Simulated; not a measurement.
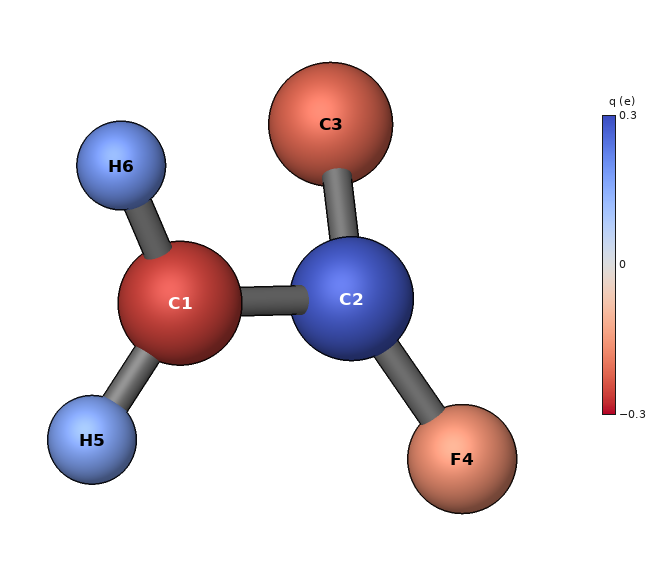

Atoms are coloured by their Mulliken charges. State: neutral, doublet. The computed structure is the end point of a PBE0-D4/def2-TZVP optimisation. No frequency run is at hand to confirm it as a minimum. Method: UKS PBE0-D4/def2-TZVP.

### Which atom carries the highest charge (most positive or least negative)?

C2 (0.28 e).

### And the lowest?

C1 (−0.26 e).

List the Mulliken charges.

```tsv
atom	value (e)
C1	−0.26
C2	0.28
C3	−0.21
F4	−0.16
H5	0.16
H6	0.19
```

Mulliken values depend strongly on the basis set and can even reverse the polarity of a bond.

Timing: the PBE0-D4/def2-TZVP run behind this (6 atoms in its input) took 39 s on 2 threads of Arm Neoverse V1. The host was shared, so the time is rough. The program was a development build.
